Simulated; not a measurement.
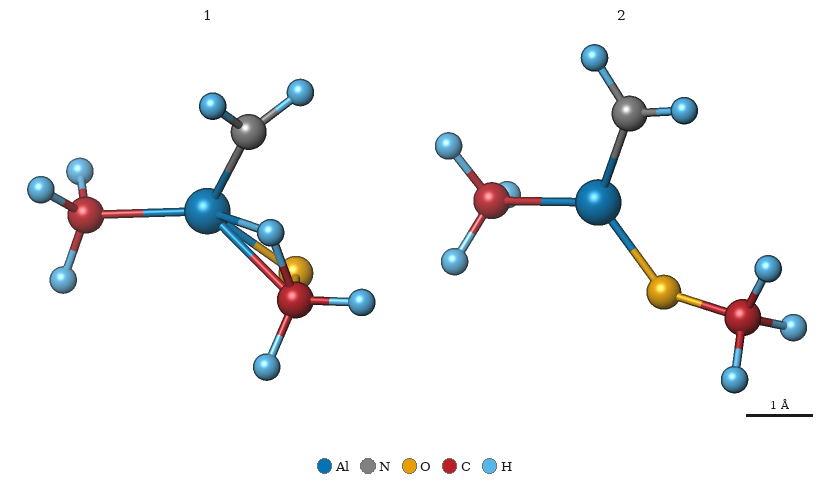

Two geometries of C₂H₈AlNO (started from a transition state, displaced along its imaginary mode), drawn at one scale. One is the start of a relaxation, the other its converged end. The picture is a ball-and-stick view, seen at a tilt.

Method: RKS PBE0-D4/def2-TZVP. Set-up: force threshold 0.005 eV/Å; at most 200 steps.

Which geometry has the lower energy?

Answer. Structure 2 is the relaxed one. The atom that moves furthest after the best rigid fit is an H atom (1.39 Å). By element the largest moves are H 1.39 Å, O 1.08 Å, N 0.59 Å, C 0.58 Å, Al 0.50 Å. Some distances before and after: Al–H 1.800 → 3.034 Å, Al–C 2.096 → 2.857 Å, C–H 1.247 → 1.099 Å, Al–N 1.842 → 1.770 Å. Bonds break, among them: Al–H (1.80 → 3.03 Å). Bond angles that change, for instance: Al–O–C 81.8° → 135.6°, H–C–H 126.8° → 107.6°, N–Al–O 107.2° → 118.9°. Groups turn about Al–O by about 60°, Al–N by about 40°, C–O by about 25°. The energy falls by 1.969 eV in 44 accepted moves (54 points after the start). Largest force component: 2.2 eV/Å at the start, 0.0033 eV/Å at the end. The line search rejected the trial steps at points 32, 33, 36, 37, 42, 43, 48, 49 and more of the run. The forces were under the threshold at step 34, but the run went on from there.

Time and hardware: the PBE0-D4/def2-TZVP run behind this (13 atoms in its input) needed 1.7 min of wall time on 8 threads of virtual AMD Turin. The command was `dft run in.yaml --threads 8 --pin off --events-out ev --progress --plain --max-ram 19148MiB`. The host was shared, so the time is rough. The program was a development build.
